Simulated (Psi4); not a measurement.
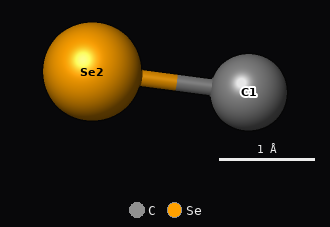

The starting structure (ball-and-stick view, seen at a tilt; atoms are numbered from 1 in the order of the input).

CSe: geometry relaxation (part 1 of 3)

System: CSe, SMILES [C][Se].
Method: MP2/6-31G**, RHF (Psi4 1.11).

The geometry comes from this level: PBE0-D4/def2-TZVP.

### The program's output
```
Psi4 1.11 release

gradient() will perform analytic gradient computation.
    SCF Algorithm Type (re)set to DF.

   => Loading Basis Set <=

    Name: 6-31G**
    Role: ORBITAL
    Keyword: BASIS

         ---------------------------------------------------------
                                   SCF
                              RHF Reference
                        1 Threads,   1525 MiB Core
         ---------------------------------------------------------

  ==> Geometry <==

    Molecular point group: c2v
    Full point group: C_inf_v

    Geometry (in Angstrom), charge = 0, multiplicity = 1:

       Center              X                  Y                   Z               Mass
    ------------   -----------------  -----------------  -----------------  -----------------
         C            0.000000000000     0.000000000000    -1.453106365088    12.000000000000
         SE           0.000000000000     0.000000000000     0.218193634912    79.916521800000

  Running in c2v symmetry.

  Rotational constants: A = ************  B =      0.57845  C =      0.57845 [cm^-1]
  Rotational constants: A = ************  B =  17341.39917  C =  17341.39917 [MHz]
  Nuclear repulsion =   64.591725588870943

  Charge       = 0
  Multiplicity = 1
  Electrons    = 40
  Nalpha       = 20
  Nbeta        = 20

  ==> Algorithm <==

  SCF Algorithm Type is DF.
  DIIS enabled.
  MOM disabled.
  Fractional occupation disabled.
  Guess Type is SAD.
  Energy threshold   = 1.00e-10
  Density threshold  = 1.00e-10
  Integral threshold = 1.00e-12

  ==> Primary Basis <==

  Basis Set: 6-31G**
    Blend: 6-31G**
    Number of shells: 18
    Number of basis functions: 50
    Number of Cartesian functions: 50
    Spherical Harmonics?: false
    Max angular momentum: 2

   => Loading Basis Set <=

    Name: DEF2-UNIVERSAL-JKFIT
    Role: JKFIT
    Keyword: DF_BASIS_SCF

  ==> Integral Setup <==

  DFHelper Memory: AOs need 0.011 GiB; user supplied 1.118 GiB.
  SCF_SUBTYPE=INCORE selected. In-core MEM_DF algorithm will be used.
  Using in-core AOs.

  ==> MemDFJK: Density-Fitted J/K Matrices <==

    J tasked:                   Yes
    K tasked:                   Yes
    wK tasked:                   No
    Memory [MiB]:              1144
    Algorithm:                 Core
    Schwarz Cutoff:           1E-12
    Mask sparsity (%):       0.0800
    Fitting Condition:        1E-10

   => Auxiliary Basis Set <=

  Basis Set: DEF2-UNIVERSAL-JKFIT
    Blend: DEF2-UNIVERSAL-JKFIT
    Number of shells: 85
    Number of basis functions: 460
    Number of Cartesian functions: 460
    Spherical Harmonics?: false
    Max angular momentum: 5

  Minimum eigenvalue in the overlap matrix is 6.7748748510E-04.
  Reciprocal condition number of the overlap matrix is 1.2085760587E-04.
    Using symmetric orthogonalization.

  ==> Pre-Iterations <==

  SCF Guess: Superposition of Atomic Densities via on-the-fly atomic UHF (no occupation information).

   -------------------------
    Irrep   Nso     Nmo
   -------------------------
     A1        26      26
     A2         4       4
     B1        10      10
     B2        10      10
   -------------------------
    Total      50      50
   -------------------------

  ==> Iterations <==

                           Total Energy        Delta E     RMS |[F,P]|

   @DF-RHF iter SAD: -2433.84266678019685   -2.43384e+03   0.00000e+00
   @DF-RHF iter   1: -2436.78520320777488   -2.94254e+00   6.25076e-02 ADIIS/DIIS
   @DF-RHF iter   2: -2436.94710353553728   -1.61900e-01   4.47054e-02 ADIIS/DIIS
   @DF-RHF iter   3: -2437.28942115168229   -3.42318e-01   6.19925e-03 ADIIS/DIIS
   @DF-RHF iter   4: -2437.30929897403348   -1.98778e-02   1.19864e-03 ADIIS/DIIS
   @DF-RHF iter   5: -2437.31040571682070   -1.10674e-03   2.94414e-04 ADIIS/DIIS
   @DF-RHF iter   6: -2437.31051511782516   -1.09401e-04   9.56975e-05 DIIS
   @DF-RHF iter   7: -2437.31053125916014   -1.61413e-05   1.64335e-05 DIIS
   @DF-RHF iter   8: -2437.31053170285486   -4.43695e-07   3.18033e-06 DIIS
   @DF-RHF iter   9: -2437.31053171060512   -7.75026e-09   3.46189e-07 DIIS
   @DF-RHF iter  10: -2437.31053171071517   -1.10049e-10   4.25268e-08 DIIS
   @DF-RHF iter  11: -2437.31053171071835   -3.18323e-12   4.01798e-09 DIIS
   @DF-RHF iter  12: -2437.31053171071699    1.36424e-12   7.50648e-10 DIIS
   @DF-RHF iter  13: -2437.31053171071608    9.09495e-13   9.06092e-11 DIIS
  Energy and wave function converged.

  ==> Post-Iterations <==

    Orbital Energies [Eh]
    ---------------------

    Doubly Occupied:

       1A1  -460.884672     2A1   -60.709110     1B1   -54.314953
       1B2   -54.314953     3A1   -54.314473     4A1   -11.368203
       5A1    -8.958435     6A1    -6.690472     2B1    -6.688168
       2B2    -6.688168     7A1    -2.657341     3B1    -2.654243
       3B2    -2.654243     8A1    -2.652970     1A2    -2.652969
       9A1    -1.042209    10A1    -0.675891    11A1    -0.449651
       4B1    -0.421837     4B2    -0.421837

    Virtual:

       5B1     0.057059     5B2     0.057059    12A1     0.182986
      13A1     0.274341     6B2     0.403461     6B1     0.403461
      14A1     0.525051    15A1     0.677007    16A1     0.729331
       2A2     0.729331     7B1     0.802657     7B2     0.802657
       8B2     0.810268     8B1     0.810268    17A1     1.054860
      18A1     1.238085    19A1     1.780163    20A1     1.959174
       3A2     1.959174     9B2     2.141726     9B1     2.141726
      21A1     2.537938    22A1     4.303111    23A1     4.758631
       4A2     4.758632    10B1     4.840508    10B2     4.840508
      24A1     4.990084    25A1     5.872852    26A1    91.666127

    Final Occupation by Irrep:
             A1    A2    B1    B2
    DOCC [    11,    1,    4,    4 ]
    NA   [    11,    1,    4,    4 ]
    NB   [    11,    1,    4,    4 ]

  @DF-RHF Final Energy: -2437.31053171071608

   => Energetics <=

    Nuclear Repulsion Energy =             64.5917255888709434
    One-Electron Energy =               -3521.3749227608973342
    Two-Electron Energy =                1019.4726654613102710
    Total Energy =                      -2437.3105317107165320

Computation Completed

Properties will be evaluated at   0.000000,   0.000000,   0.000000 [a0]

Properties computed using the SCF density matrix

 Multipole Moments:

 ------------------------------------------------------------------------------------
     Multipole            Electronic (a.u.)      Nuclear  (a.u.)        Total (a.u.)
 ------------------------------------------------------------------------------------

 L = 1.  Multiply by 2.5417464519 to convert [e a0] to [Debye]
 Dipole X            :          0.0000000            0.0000000            0.0000000
 Dipole Y            :          0.0000000            0.0000000            0.0000000
 Dipole Z            :          3.0199741           -2.4567471            0.5632269
 Magnitude           :                                                    0.5632269

 ------------------------------------------------------------------------------------

	total time  =          1 seconds =       0.02 minutes

  //>>>>>>>>>>>>>>>>>>>>>>>>>>>>>>>>>>>//
  //               DFMP2               //
  //<<<<<<<<<<<<<<<<<<<<<<<<<<<<<<<<<<<//

   => Loading Basis Set <=

    Name: (6-31G** AUX)
    Role: RIFIT
    Keyword: DF_BASIS_MP2

	 --------------------------------------------------------
	                          DF-MP2
	      2nd-Order Density-Fitted Moller-Plesset Theory
	              RMP2 Wavefunction,   1 Threads

	 --------------------------------------------------------

   => Auxiliary Basis Set <=

  Basis Set: (6-31G** AUX)
    Blend: CC-PVDZ-RI
    Number of shells: 48
    Number of basis functions: 170
    Number of Cartesian functions: 211
    Spherical Harmonics?: true
    Max angular momentum: 4

	 --------------------------------------------------------
	                 NBF =    50, NAUX =   170
	 --------------------------------------------------------
	   CLASS    FOCC     OCC    AOCC    AVIR     VIR    FVIR
	   PAIRS      10      20      10      30      30       0
	 --------------------------------------------------------

  DFHelper Memory: AOs need 0.011 GiB; user supplied 1.118 GiB.
  SCF_SUBTYPE=INCORE selected. In-core MEM_DF algorithm will be used.
  Using in-core AOs.

         ------------------------------------------------------------
                                     CPHF
         ------------------------------------------------------------

  ==> Geometry <==

    Molecular point group: c2v
    Full point group: C_inf_v

    Geometry (in Angstrom), charge = 0, multiplicity = 1:

       Center              X                  Y                   Z               Mass
    ------------   -----------------  -----------------  -----------------  -----------------
         C            0.000000000000     0.000000000000    -1.453106365088    12.000000000000
         SE           0.000000000000     0.000000000000     0.218193634912    79.916521800000

  Nuclear repulsion =   64.591725588870943
  Reference energy  = -2437.310531710716077

  ==> Basis Set <==

  Basis Set: 6-31G**
    Blend: 6-31G**
    Number of shells: 18
    Number of basis functions: 50
    Number of Cartesian functions: 50
    Spherical Harmonics?: false
    Max angular momentum: 2

   Number of roots    =         1
   Preconditioning    =    JACOBI
   Convergence cutoff =     1E-06
   Maximum iterations =       100

   => Auxiliary Basis Set <=

  Basis Set: DEF2-UNIVERSAL-JKFIT
    Blend: DEF2-UNIVERSAL-JKFIT
    Number of shells: 85
    Number of basis functions: 460
    Number of Cartesian functions: 460
    Spherical Harmonics?: false
    Max angular momentum: 5

  ==> CPHF Iterations <==

  => Iterations <=

             Iter  Converged  Remaining    Residual
  CGR           1          0          1   1.966E-01
  CGR           2          0          1   7.661E-02
  CGR           3          0          1   4.583E-02
  CGR           4          0          1   5.935E-03
  CGR           5          0          1   7.893E-04
  CGR           6          0          1   1.382E-04
  CGR           7          0          1   1.886E-05
  CGR           8          0          1   2.344E-06
  CGR           9          1          0   3.453E-07

    CGRSolver converged.

Problem determining natural orbital and density matrix symmetries.
Future calls to oeprop using this density will not work. Try disabling symmetry.

  ==> DFCorrGrad: Density-Fitted Correlated Gradients <==

    Integrals threads:           1
    Memory [GiB]:            1.118
    Schwarz Cutoff:          0E+00
    Fitting Condition:       1E-10

   => Auxiliary Basis Set <=

  Basis Set: DEF2-UNIVERSAL-JKFIT
    Blend: DEF2-UNIVERSAL-JKFIT
    Number of shells: 85
    Number of basis functions: 460
    Number of Cartesian functions: 460
    Spherical Harmonics?: false
    Max angular momentum: 5

	-----------------------------------------------------------
	 ==================> DF-MP2 Energies <====================
	-----------------------------------------------------------
	 Reference Energy          =   -2437.3105317107160772 [Eh]
	 Singles Energy            =      -0.0000000000000000 [Eh]
	 Same-Spin Energy          =      -0.1215934718398377 [Eh]
	 Opposite-Spin Energy      =      -0.2692846922223271 [Eh]
	 Correlation Energy        =      -0.3908781640621649 [Eh]
	 Total Energy              =   -2437.7014098747781645 [Eh]
	-----------------------------------------------------------
	 ================> DF-SCS-MP2 Energies <==================
	-----------------------------------------------------------
	 SCS Same-Spin Scale       =       0.3333333333333333 [-]
	 SCS Opposite-Spin Scale   =       1.2000000000000000 [-]
	 SCS Same-Spin Energy      =      -0.0405311572799459 [Eh]
	 SCS Opposite-Spin Energy  =      -0.3231416306667926 [Eh]
	 SCS Correlation Energy    =      -0.3636727879467385 [Eh]
	 SCS Total Energy          =   -2437.6742044986626752 [Eh]
	-----------------------------------------------------------

  -Total Gradient:
     Atom            X                  Y                   Z
    ------   -----------------  -----------------  -----------------
       1       -0.000000000000     0.000000000000     0.012226022667
       2        0.000000000000     0.000000000000    -0.012226022697

	total time  =          1 seconds =       0.02 minutes

    			-----------------------------------------

    			 OPTKING 3.0: for geometry optimizations

    			        with contributions from

    			-----------------------------------------

	                            ===> Fragment 1 <==

	 Z (Atomic Numbers)          Masses                          Geom
	       6.000000            12.000000          0.00000000  0.00000000 -2.74597306
	      34.000000            79.916522          0.00000000  0.00000000  0.41232621

	 - Coordinate -           - BOHR/RAD -       - ANG/DEG -
	 R(1,2)           =         3.158299           1.671300

	        --- Internal Coordinate Step in ANG or DEG, aJ/ANG or AJ/DEG ---
	-------------------------------------------------------------------------------
	           Coordinate      Previous         Force          Change          New
	           ----------      --------        ------          ------        ------
	               R(1,2)       1.67130        0.10073        0.01633       1.68763
	-------------------------------------------------------------------------------

	                                 ==> Convergence Check <==

	Measures of convergence in internal coordinates in au.

	Criteria marked as inactive (o), active & met (*), and active & unmet ( ).

	----------------------------------------------------------------------------------------------~
	   Step    Total Energy     Delta E     Max Force     RMS Force      Max Disp      RMS Disp   ~
	----------------------------------------------------------------------------------------------~
	  Convergence Criteria     1.00e-06 *    3.00e-04 *             o    1.20e-03 *             o~
	----------------------------------------------------------------------------------------------~
	     1   -2437.70140987   -2.44e+03      1.22e-02      1.22e-02 o    3.09e-02      3.09e-02 o  ~
	----------------------------------------------------------------------------------------------

Next Geometry in Ang
	Fragment 1 (Ang)

	    C   0.0000000000   0.0000000000  -1.4612718435
	   Se   0.0000000000   0.0000000000   0.2263591133

    Structure for next step:
    Molecular point group: c2v
    Full point group: C_inf_v

    Geometry (in Angstrom), charge = 0, multiplicity = 1:

    C            0.000000000000     0.000000000000    -1.467305262479
    SE           0.000000000000     0.000000000000     0.220325694276

gradient() will perform analytic gradient computation.
    SCF Algorithm Type (re)set to DF.

  ==> Geometry <==

    Molecular point group: c2v
    Full point group: C_inf_v

    Geometry (in Angstrom), charge = 0, multiplicity = 1:

       Center              X                  Y                   Z               Mass
    ------------   -----------------  -----------------  -----------------  -----------------
         C            0.000000000000     0.000000000000    -1.467305262479    12.000000000000
         SE           0.000000000000     0.000000000000     0.220325694276    79.916521800000

  Running in c2v symmetry.

  Rotational constants: A = ************  B =      0.56731  C =      0.56731 [cm^-1]
  Rotational constants: A = ************  B =  17007.40270  C =  17007.40270 [MHz]
  Nuclear repulsion =   63.966680952711563

  Charge       = 0
  Multiplicity = 1
  Electrons    = 40
  Nalpha       = 20
  Nbeta        = 20

  ==> Algorithm <==

  SCF Algorithm Type is DF.
  DIIS enabled.
  MOM disabled.
  Fractional occupation disabled.
  Guess Type is READ.
  Energy threshold   = 1.00e-10
  Density threshold  = 1.00e-10
  Integral threshold = 1.00e-12

   => Loading Basis Set <=

    Name: 6-31G**
    Role: ORBITAL
    Keyword: BASIS

  Reading orbitals from file scr/output.180.npy, no projection.

   => Auxiliary Basis Set <=

  Basis Set: DEF2-UNIVERSAL-JKFIT
    Blend: DEF2-UNIVERSAL-JKFIT
    Number of shells: 85
    Number of basis functions: 460
    Number of Cartesian functions: 460
    Spherical Harmonics?: false
    Max angular momentum: 5

  Minimum eigenvalue in the overlap matrix is 6.7760335210E-04.
  Reciprocal condition number of the overlap matrix is 1.2142728226E-04.
    Using symmetric orthogonalization.

  ==> Pre-Iterations <==

  SCF Guess: Orbitals guess was supplied from a previous computation.

   -------------------------------------------------------
    Irrep   Nso     Nmo     Nalpha   Nbeta   Ndocc  Nsocc
   -------------------------------------------------------
     A1        26      26      11      11      11       0
     A2         4       4       1       1       1       0
     B1        10      10       4       4       4       0
     B2        10      10       4       4       4       0
   -------------------------------------------------------
    Total      50      50      20      20      20       0
   -------------------------------------------------------

  ==> Iterations <==

                           Total Energy        Delta E     RMS |[F,P]|
```

The Psi4 run behind this (2 atoms in its input) needed 7.5 s of wall time on one thread of Intel Xeon Platinum 8259CL (Skylake/Cascade Lake). Launch command: `psi4 -i job.inp -o job.out -n 1`. The host was shared, so the time is rough.
